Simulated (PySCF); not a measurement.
```xyz
11

C    -1.9805    0.4627   -0.0286
C    -0.7688   -0.0674    0.1137
C     0.3195    0.2929   -0.7997
O     0.2385    1.0451   -1.7371
C     1.6665   -0.3962   -0.4697
F     1.5255   -1.7423   -0.5345
F     2.0348   -0.1109    0.8025
H    -2.1735    1.1670   -0.8225
H    -2.7966    0.2163    0.6282
H    -0.5338   -0.7736    0.8962
H     2.4739   -0.0909   -1.1500
```

Geometry: GFN2-xTB.

These are results of PySCF, PBE0/pcSseg-1, SCF density, gas phase, non-relativistic, not measurements.

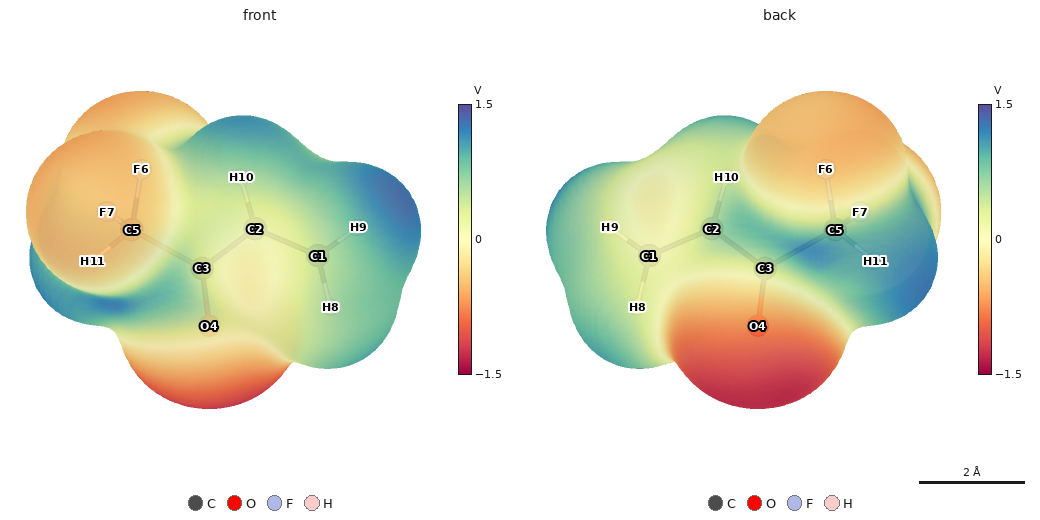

C4H4F2O. The electrostatic potential painted on the density surface at 0.002 e/bohr³, seen from the front and from behind; the colour scale runs from red (negative) to blue (positive).

Which sites attract a positive test charge, and which a negative one?

A positive charge is drawn to the negative regions and a negative charge to the positive ones. The most negative region (about −1.3 V, or −30 kcal/mol for a unit charge) lies over O4, the most positive (about +1.3 V, or +30 kcal/mol for a unit charge) over H9 and H11. O4 is a likely acceptor of a hydrogen bond.

What dipole moment does the calculation give?

Its dipole moment is 1.57 D.

The PBE0/pcSseg-1 NMR shielding run behind this (11 atoms in its input) needed 16 s on one thread of Arm Neoverse V1, with a peak memory of 0.65 GiB. The host was shared with other jobs, which can slow a run.
